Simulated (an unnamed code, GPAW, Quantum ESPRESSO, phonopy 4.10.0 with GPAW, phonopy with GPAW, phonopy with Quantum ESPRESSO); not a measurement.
# CsH3Pb (Pm-3m): frozen phonons in the unit cell, part 2 of 2

Is this structure of CsH3Pb (Pm-3m) stable at the zone centre, and do the programs agree?

Quantum ESPRESSO 7.5; DFT PBE, scalar-relativistic, plane waves, JTH PAW pseudopotentials (first level; the others are named where they enter).

So far, highest optical zone-centre mode (no LO-TO term) (cm⁻¹): step 5 (from forces to phonons, Quantum ESPRESSO PBE (own cell)) 426.

The structure was built from a prototype and need not be the compound's stable phase.

## Step 8: From forces to phonons, GPAW PBE (own cell)

Level of this step: DFT PBE, scalar-relativistic, plane waves, GPAW PAW setups (phonopy 4.10.0 with GPAW).

phonons.py reads:

```python
import numpy as np
import phonopy

ph = phonopy.load('phonopy_disp.yaml', produce_fc=False, is_nac=False)
f = np.load('forces.npy')
ph.forces = f - f.mean(axis=1, keepdims=True)
ph.produce_force_constants()
ph.symmetrize_force_constants()
ph.run_qpoints([[0, 0, 0]])
print('THz', np.round(ph.qpoints.frequencies[0], 3))
ph.set_irreps([0, 0, 0], degeneracy_tolerance=0.05)
ph.show_irreps()
```

Launch:

```sh
$ python phonons.py
```

Log:

```text
THz [-33.429 -33.429 -33.429  -0.      0.      0.      1.735   1.735   1.735
  10.087  10.087  10.087  12.707  12.707  12.707]

-------------------------------
  Irreducible representations
-------------------------------
q-point: [0. 0. 0.]
Point group: m-3m
Point group at q-point: m-3m

Original rotation matrices:

     1         2         3         4         5         6
 --------  --------  --------  --------  --------  --------
  1  0  0  -1  0  0   0 -1  0   0  1  0  -1  0  0   1  0  0
  0  1  0   0 -1  0   1  0  0  -1  0  0   0 -1  0   0  1  0
  0  0  1   0  0 -1   0  0  1   0  0 -1   0  0  1   0  0 -1

     7         8         9        10        11        12
 --------  --------  --------  --------  --------  --------
  0  1  0   0 -1  0   1  0  0  -1  0  0   0 -1  0   0  1  0
 -1  0  0   1  0  0   0 -1  0   0  1  0  -1  0  0   1  0  0
  0  0  1   0  0 -1   0  0 -1   0  0  1   0  0 -1   0  0  1

    13        14        15        16        17        18
 --------  --------  --------  --------  --------  --------
 -1  0  0   1  0  0   0  1  0   0 -1  0   0  0  1   0  0 -1
  0  1  0   0 -1  0   1  0  0  -1  0  0   1  0  0  -1  0  0
  0  0 -1   0  0  1   0  0 -1   0  0  1   0  1  0   0 -1  0

    19        20        21        22        23        24
 --------  --------  --------  --------  --------  --------
  0  0  1   0  0 -1   0  0  1   0  0 -1   0  0  1   0  0 -1
  0 -1  0   0  1  0  -1  0  0   1  0  0   0  1  0   0 -1  0
  1  0  0  -1  0  0   0 -1  0   0  1  0  -1  0  0   1  0  0

    25        26        27        28        29        30
 --------  --------  --------  --------  --------  --------
  0  0 -1   0  0  1   0  0 -1   0  0  1   0  0 -1   0  0  1
  1  0  0  -1  0  0   0 -1  0   0  1  0  -1  0  0   1  0  0
  0 -1  0   0  1  0  -1  0  0   1  0  0   0  1  0   0 -1  0

    31        32        33        34        35        36
 --------  --------  --------  --------  --------  --------
  0  0 -1   0  0  1   0  1  0   0 -1  0   1  0  0  -1  0  0
[...]
37        38        39        40        41        42
 --------  --------  --------  --------  --------  --------
[...]
43        44        45        46        47        48
 --------  --------  --------  --------  --------  --------
[...]
Transformation matrix:

 1.000  0.000  0.000
 0.000  1.000  0.000
 0.000  0.000  1.000

Rotation matrices after transformation matrix:

     E         i        C4        S4       C4^2       sgh
 --------  --------  --------  --------  --------  --------
[...]
C4        S4       C4^2       sgh       C2        sgd
 --------  --------  --------  --------  --------  --------
[...]
C4^2       sgh       C2        sgd       C3        S6
 --------  --------  --------  --------  --------  --------
[...]
C2        sgd       C3        S6        C4        S4
 --------  --------  --------  --------  --------  --------
[...]
C3        S6        C2        sgd       C3        S6
 --------  --------  --------  --------  --------  --------
[...]
C4        S4        C3        S6        C4        S4
 --------  --------  --------  --------  --------  --------
[...]
0  1  0   0 -1  0   0  0  1   0  0 -1   0  0  1   0  0 -1
  1  0  0  -1  0  0   1  0  0  -1  0  0   0 -1  0   0  1  0

    C3        S6        C2        sgd       C3        S6
 --------  --------  --------  --------  --------  --------
  0 -1  0   0  1  0  -1  0  0   1  0  0   0 -1  0   0  1  0
  0  0  1   0  0 -1   0  0  1   0  0 -1   0  0 -1   0  0  1
 -1  0  0   1  0  0   0  1  0   0 -1  0   1  0  0  -1  0  0

    C2        sgd       C3        S6        C4        S4
 --------  --------  --------  --------  --------  --------
 -1  0  0   1  0  0   0  1  0   0 -1  0   1  0  0  -1  0  0
  0  0 -1   0  0  1   0  0 -1   0  0  1   0  0 -1   0  0  1
  0 -1  0   0  1  0  -1  0  0   1  0  0   0  1  0   0 -1  0

Character table:

  1 ( -33.429): T1u
    ( 3,   0.0) ( 3, 180.0) ( 1,   0.0) ( 1, 180.0) ( 1, 180.0) ( 1,   0.0)
    ( 1,   0.0) ( 1, 180.0) ( 1, 180.0) ( 1,   0.0) ( 1, 180.0) ( 1,   0.0)
    ( 1, 180.0) ( 1,   0.0) ( 1, 180.0) ( 1,   0.0) ( 0,   0.0) ( 0,   0.0)
    ( 1, 180.0) ( 1,   0.0) ( 0,   0.0) ( 0,   0.0) ( 1,   0.0) ( 1, 180.0)
    ( 0,   0.0) ( 0,   0.0) ( 1, 180.0) ( 1,   0.0) ( 0,   0.0) ( 0,   0.0)
    ( 1,   0.0) ( 1, 180.0) ( 0,   0.0) ( 0,   0.0) ( 1,   0.0) ( 1, 180.0)
    ( 0,   0.0) ( 0,   0.0) ( 1, 180.0) ( 1,   0.0) ( 0,   0.0) ( 0,   0.0)
    ( 1, 180.0) ( 1,   0.0) ( 0,   0.0) ( 0,   0.0) ( 1,   0.0) ( 1, 180.0)

  4 (  -0.000): T1u
    ( 3,   0.0) ( 3, 180.0) ( 1,   0.0) ( 1, 180.0) ( 1, 180.0) ( 1,   0.0)
    ( 1,   0.0) ( 1, 180.0) ( 1, 180.0) ( 1,   0.0) ( 1, 180.0) ( 1,   0.0)
    ( 1, 180.0) ( 1,   0.0) ( 1, 180.0) ( 1,   0.0) ( 0,   0.0) ( 0,   0.0)
    ( 1, 180.0) ( 1,   0.0) ( 0,   0.0) ( 0,   0.0) ( 1,   0.0) ( 1, 180.0)
    ( 0,   0.0) ( 0,   0.0) ( 1, 180.0) ( 1,   0.0) ( 0,   0.0) ( 0,   0.0)
    ( 1,   0.0) ( 1, 180.0) ( 0,   0.0) ( 0,   0.0) ( 1,   0.0) ( 1, 180.0)
    ( 0,   0.0) ( 0,   0.0) ( 1, 180.0) ( 1,   0.0) ( 0,   0.0) ( 0,   0.0)
    ( 1, 180.0) ( 1,   0.0) ( 0,   0.0) ( 0,   0.0) ( 1,   0.0) ( 1, 180.0)

  7 (   1.735): T1u
[...]
10 (  10.087): T2u
[...]
13 (  12.707): T1u
    ( 3,   0.0) ( 3, 180.0) ( 1,   0.0) ( 1, 180.0) ( 1, 180.0) ( 1,   0.0)
    ( 1,   0.0) ( 1, 180.0) ( 1, 180.0) ( 1,   0.0) ( 1, 180.0) ( 1,   0.0)
    ( 1, 180.0) ( 1,   0.0) ( 1, 180.0) ( 1,   0.0) ( 0,   0.0) ( 0,   0.0)
    ( 1, 180.0) ( 1,   0.0) ( 0,   0.0) ( 0,   0.0) ( 1,   0.0) ( 1, 180.0)
    ( 0,   0.0) ( 0,   0.0) ( 1, 180.0) ( 1,   0.0) ( 0,   0.0) ( 0,   0.0)
    ( 1,   0.0) ( 1, 180.0) ( 0,   0.0) ( 0,   0.0) ( 1,   0.0) ( 1, 180.0)
    ( 0,   0.0) ( 0,   0.0) ( 1, 180.0) ( 1,   0.0) ( 0,   0.0) ( 0,   0.0)
    ( 1, 180.0) ( 1,   0.0) ( 0,   0.0) ( 0,   0.0) ( 1,   0.0) ( 1, 180.0)
```

Worked out from the results:

| Item | Value |
| --- | --- |
| highest optical zone-centre mode (no LO-TO term) | 423.9 cm⁻¹ |
| lowest optical zone-centre mode | -1115 cm⁻¹ |

No LO-TO term; unit eigenvectors of the mass-weighted matrix. Modes at Γ, with each element's share of the kinetic energy (negative means imaginary):

```tsv
mode	frequency (cm⁻¹)	symmetry	Cs %	Pb %	H %
1	-1115.1	T1u	0	0	100
2	-1115.1	T1u	0	0	100
3	-1115.1	T1u	0	0	100
4	0.0	T1u	39	60	1
5	0.0	T1u	39	60	1
6	0.0	T1u	39	60	1
7	57.9	T1u	61	39	0
8	57.9	T1u	61	39	0
9	57.9	T1u	61	39	0
10	336.5	T2u	0	0	100
11	336.5	T2u	0	0	100
12	336.5	T2u	0	0	100
13	423.9	T1u	0	1	99
14	423.9	T1u	0	1	99
15	423.9	T1u	0	1	99
```

The highest optical mode goes from 426.4 cm⁻¹ in the first level to 423.9 cm⁻¹, in a cell 0.1 % smaller.

## Step 9: Side by side: Quantum ESPRESSO PBE JTH PAW 40 (own cell) and GPAW PBE 650 (own cell)

Both runs label their modes, so like is set beside like.

Numbers from this step:

```
root-mean-square difference : 25.57 cm⁻¹
largest difference          : 50.23 cm⁻¹
```

Optical modes, paired by symmetry label. Frequencies side by side, by row:

```tsv
q (reciprocal lattice)	mode	Quantum ESPRESSO PBE JTH PAW 40 (own cell) (cm⁻¹)	GPAW PBE 650 (own cell) (cm⁻¹)
0 0 0	1	-1065	-1115
0 0 0	2	-1065	-1115
0 0 0	3	-1065	-1115
0 0 0	7	58.3	57.88
0 0 0	8	58.3	57.88
0 0 0	9	58.3	57.88
0 0 0	10	345.8	336.5
0 0 0	11	345.8	336.5
0 0 0	12	345.8	336.5
0 0 0	13	426.4	423.9
0 0 0	14	426.4	423.9
0 0 0	15	426.4	423.9
```

The largest difference on the solved modes is 50.2 cm⁻¹, 4.7 % of the first level's largest frequency in size, on a mode that goes from 1065i to 1115i cm⁻¹.

## Step 10: Displaced cells, GPAW PBE dzp

Atomic orbitals (dzp) on a grid make a smaller and less complete basis than plane waves.

This step: DFT PBE, scalar-relativistic, numerical atomic orbitals (dzp), GPAW PAW setups (GPAW 26.7.0).

forces.py reads:

```python
import os
import numpy as np
from ase.io import read, write
from gpaw import GPAW, FermiDirac
from glob import glob
from ase.parallel import parprint, world

def calculator(label):
    return GPAW(mode='lcao', basis='dzp', h=0.14, xc='PBE', kpts={'size': (6, 6, 6), 'gamma': True},
                occupations=FermiDirac(0.01), convergence={'density': 1e-7}, maxiter=200, txt=label + '.txt')

forces = []
for name in sorted(glob('POSCAR-*')):
    atoms = read(name, format='vasp')
    atoms.calc = calculator(name.replace('POSCAR', 'disp'))
    forces.append(atoms.get_forces())
    parprint(name, 'energy', round(atoms.get_potential_energy(), 6), 'eV  largest force', round(float(abs(forces[-1]).max()), 5), 'eV/A', flush=True)
if world.rank == 0:
    np.save('forces.npy', np.array(forces))
```

POSCAR reads:

```
Cs Pb H 
 1.0000000000000000
     4.7101686000000011    0.0000000000000000    0.0000000000000000
     0.0000000000000000    4.7101686000000011    0.0000000000000000
     0.0000000000000000    0.0000000000000000    4.7101686000000011
 Cs  Pb  H  
   1   1   3
Direct
  0.0000000000000000  0.0000000000000000  0.0000000000000000
  0.4999999999999999  0.4999999999999999  0.4999999999999999
  0.4999999999999999  0.4999999999999999  0.0000000000000000
  0.4999999999999999  0.0000000000000000  0.4999999999999999
  0.0000000000000000  0.4999999999999999  0.4999999999999999
```

displace.py reads:

```python
import phonopy
from phonopy.interface.calculator import read_crystal_structure, write_supercells_with_displacements

cell, info = read_crystal_structure('POSCAR', interface_mode='vasp')
ph = phonopy.Phonopy(cell, supercell_matrix=[1, 1, 1], primitive_matrix='P')
ph.generate_displacements(distance=0.02)
write_supercells_with_displacements('vasp', ph.supercell, ph.supercells_with_displacements)
ph.save('phonopy_disp.yaml')
print(len(ph.supercells_with_displacements), 'displaced supercells of', len(ph.supercell), 'atoms')
```

Launch:

```sh
$ python displace.py
$ mpirun -n 4 gpaw python forces.py
```

Log:

```text
POSCAR-001 energy -13.754996 eV  largest force 0.03356 eV/A
POSCAR-002 energy -13.755461 eV  largest force 0.04923 eV/A
POSCAR-003 energy -13.75583 eV  largest force 0.06495 eV/A
```

Numbers from this step:

```
net force left over, by displaced cell : 0.01042, 0.01494, 0.00856 eV/Å
```

The largest force components lie between 0.034 and 0.065 eV/Å. The forces don't sum to zero: up to 0.015 eV/Å is left over, a ripple of the grid that the frequencies inherit.

## Step 11: From forces to phonons, GPAW PBE dzp

phonons.py is that of step 8.

Launch:

```sh
$ python phonons.py
```

Log:

```text
THz [-34.048 -34.048 -34.048  -5.245  -5.245  -5.245  -0.      0.      0.
   1.927   1.927   1.927  11.197  11.197  11.197]

-------------------------------
  Irreducible representations
-------------------------------
q-point: [0. 0. 0.]
Point group: m-3m
Point group at q-point: m-3m

Original rotation matrices:

     1         2         3         4         5         6
 --------  --------  --------  --------  --------  --------
  1  0  0  -1  0  0   0 -1  0   0  1  0  -1  0  0   1  0  0
  0  1  0   0 -1  0   1  0  0  -1  0  0   0 -1  0   0  1  0
  0  0  1   0  0 -1   0  0  1   0  0 -1   0  0  1   0  0 -1

     7         8         9        10        11        12
 --------  --------  --------  --------  --------  --------
[...]
13        14        15        16        17        18
 --------  --------  --------  --------  --------  --------
[...]
37        38        39        40        41        42
[...]
43        44        45        46        47        48
[...]
Transformation matrix:

 1.000  0.000  0.000
[...]
C2        sgd       C3        S6        C4        S4
[...]
C3        S6        C2        sgd       C3        S6
[...]
C4        S4        C3        S6        C4        S4
[...]
C3        S6        C2        sgd       C3        S6
 --------  --------  --------  --------  --------  --------
[...]
C2        sgd       C3        S6        C4        S4
 --------  --------  --------  --------  --------  --------
[...]
0  0 -1   0  0  1   0  0 -1   0  0  1   0  0 -1   0  0  1
  0 -1  0   0  1  0  -1  0  0   1  0  0   0  1  0   0 -1  0

Character table:

  1 ( -34.048): T1u
    ( 3,   0.0) ( 3, 180.0) ( 1,   0.0) ( 1, 180.0) ( 1, 180.0) ( 1,   0.0)
    ( 1,   0.0) ( 1, 180.0) ( 1, 180.0) ( 1,   0.0) ( 1, 180.0) ( 1,   0.0)
    ( 1, 180.0) ( 1,   0.0) ( 1, 180.0) ( 1,   0.0) ( 0,   0.0) ( 0,   0.0)
[...]
4 (  -5.245): T2u
[...]
7 (  -0.000): T1u
[...]
10 (   1.927): T1u
[...]
13 (  11.197): T1u
[...]
( 0,   0.0) ( 0,   0.0) ( 1, 180.0) ( 1,   0.0) ( 0,   0.0) ( 0,   0.0)
    ( 1, 180.0) ( 1,   0.0) ( 0,   0.0) ( 0,   0.0) ( 1,   0.0) ( 1, 180.0)
```

Numbers from this step:

```yaml
highest_optical_zone_centre_mode_no_lo_to_term: 373.5 cm⁻¹
lowest_optical_zone_centre_mode: -1136 cm⁻¹
```

No LO-TO term; unit eigenvectors of the mass-weighted matrix. Modes at Γ, with each element's share of the kinetic energy (negative means imaginary):

```tsv
mode	frequency (cm⁻¹)	symmetry	Cs %	Pb %	H %
1	-1135.7	T1u	0	0	100
2	-1135.7	T1u	0	0	100
3	-1135.7	T1u	0	0	100
4	-175.0	T2u	0	0	100
5	-175.0	T2u	0	0	100
6	-175.0	T2u	0	0	100
7	0.0	T1u	39	60	1
8	0.0	T1u	39	60	1
9	0.0	T1u	39	60	1
10	64.3	T1u	61	39	0
11	64.3	T1u	61	39	0
12	64.3	T1u	61	39	0
13	373.5	T1u	0	0	99
14	373.5	T1u	0	0	99
15	373.5	T1u	0	0	99
```

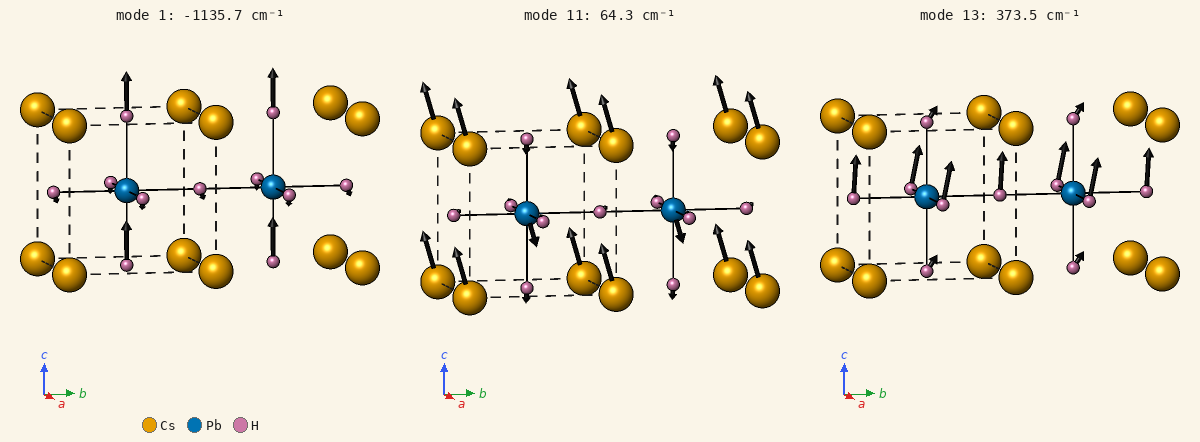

Displacement patterns of modes 1, 11 and 13 at Γ; arrows are exaggerated. 1×2×1 cells are drawn. Some periodic images of atoms are drawn too.

The highest optical mode goes from 426 cm⁻¹ in the first level to 373 cm⁻¹ in the same cell.

## Step 12: Side by side: Quantum ESPRESSO PBE JTH PAW 40 (own cell) and GPAW PBE dzp

Numbers from this step:

```
root-mean-square difference : 264.1 cm⁻¹
largest difference          : 520.7 cm⁻¹
```

Optical modes, paired by symmetry label. Frequencies side by side, by row:

```tsv
q (reciprocal lattice)	mode	Quantum ESPRESSO PBE JTH PAW 40 (own cell) (cm⁻¹)	GPAW PBE dzp (cm⁻¹)
0 0 0	1	-1065	-1136
0 0 0	2	-1065	-1136
0 0 0	3	-1065	-1136
0 0 0	7	58.3	64.28
0 0 0	8	58.3	64.28
0 0 0	9	58.3	64.28
0 0 0	10	345.8	-175
0 0 0	11	345.8	-175
0 0 0	12	345.8	-175
0 0 0	13	426.4	373.5
0 0 0	14	426.4	373.5
0 0 0	15	426.4	373.5
```

The largest difference on the solved modes is 520.7 cm⁻¹, 49 % of the first level's largest frequency in size, on a mode that goes from 346 to 175i cm⁻¹.

## Step 13: The ladder

Results are set side by side.

Optical modes at the zone centre, no LO-TO term. Levels:

```tsv
level	volume (Å³/atom)	highest (cm⁻¹)	median (cm⁻¹)	lowest optical (cm⁻¹)	imaginary modes
Quantum ESPRESSO PBE JTH PAW 40 (own cell)	20.9	426.4	202	-1065	3
GPAW PBE 650 (own cell)	20.88	423.9	197.2	-1115	3
GPAW PBE dzp	20.9	373.5	-55.3	-1136	6
```

The highest mode spans 373.5 to 426.4 cm⁻¹ over the rows.

## Step 14: Results

- space group after relaxation: Pm-3m
- highest and lowest optical mode, Quantum ESPRESSO PBE JTH PAW 40 (own cell): 426 and -1065 cm⁻¹
- highest and lowest optical mode, GPAW PBE 650 (own cell): 424 and -1115 cm⁻¹
- highest and lowest optical mode, GPAW PBE dzp: 374 and -1136 cm⁻¹
- highest optical zone-centre mode (no LO-TO term) (first level): 426.4 cm⁻¹

What this shows: With Quantum ESPRESSO PBE the optical modes of CsH3Pb at the zone centre run from 1065i to 426 cm⁻¹, so the structure is a saddle point at this level. Without the LO-TO term the highest polar mode is the transverse one. In the first level's cell, GPAW PBE dzp misses Quantum ESPRESSO PBE JTH PAW 40 by 25 % of its largest frequency in size (root mean square). Each in its own relaxed cell, GPAW PBE 650 misses Quantum ESPRESSO PBE JTH PAW 40 by 2.4 % of its largest frequency in size (root mean square). GPAW PBE 650 (own cell) and GPAW PBE dzp stand 24 % apart by the same measure. Imaginary modes count as negative numbers here; near zero a small change of the force constants moves a frequency far, so these shares overstate differences in soft modes and another measure could rank the levels otherwise. The forces of GPAW PBE dzp don't sum to zero, a ripple of the grid, which takes part in the differences above. Every level has imaginary modes at the zone centre, so this structure is a saddle point. No LO-TO term was added to the displaced-cell results, so polar modes near Γ lack their splitting. These are harmonic frequencies at zero temperature: anharmonic shifts and linewidths and thermal expansion are left out. Spin-orbit coupling is left out, which can matter for the heavy elements here. The structure is a hypothetical one, built on a prototype.

[Host names and launcher messages were left out of these logs when they were recorded.]

[Logs are printed without paths, hosts, clocks, repeated set-up lines and the standing remarks that a program may print on its own settings, such as how far it seeks lower states.]

[Hosts, paths, dates, database ids (printed as entryN), source tags and the programs' standing remarks are cut or masked in the printed files.]
